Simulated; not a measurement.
# Electrostatic potential of Cu(110)-(1x2) missing row

A slab of Cu(110)-(1x2) missing row between vacuum on both sides (PBE-D3(BJ), 8 × 24 k-points in the plane). The curve is the electrostatic potential energy of an electron, averaged over planes parallel to the surface; zero is the Fermi level.

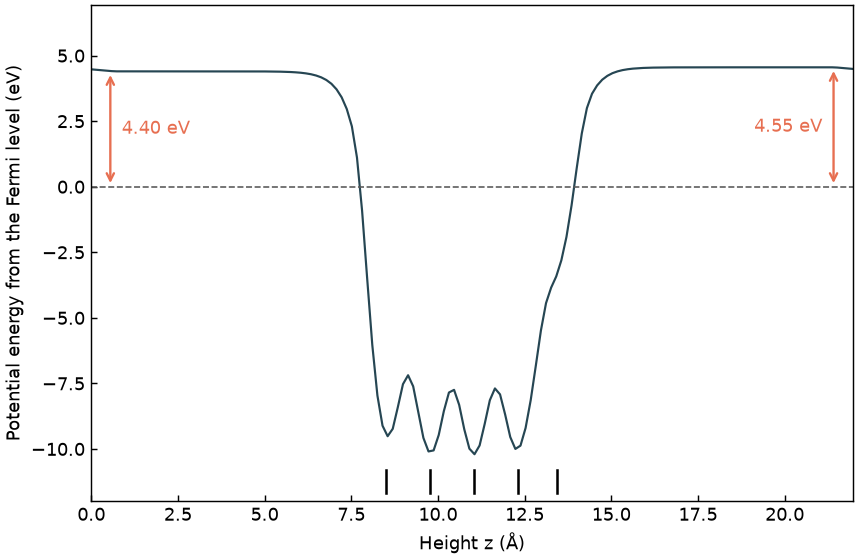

Away from the slab the potential is flat, and its height above the Fermi level is the work function: 4.55 eV on the upper face and 4.40 eV on the lower one. The difference of 0.15 eV is the step that the slab's dipole makes between its two sides. The ticks at the foot mark the five atomic layers, 4.9 Å from the first to the last. Rows are missing on the upper face alone. Near the atoms the curve depends on how their cores are smoothed; only its flat parts count here. With so few layers the work function can still change by about a tenth of an eV as the slab grows.

Unless a measurement is named, the values are calculated.

The run (SCF and DOS, PBE-D3(BJ), Cu, 9 atoms, k-mesh 8×24×1, cutoff 420 eV) took 56 s on 4 threads of Intel Xeon 6975P-C (Granite Rapids), shared host.
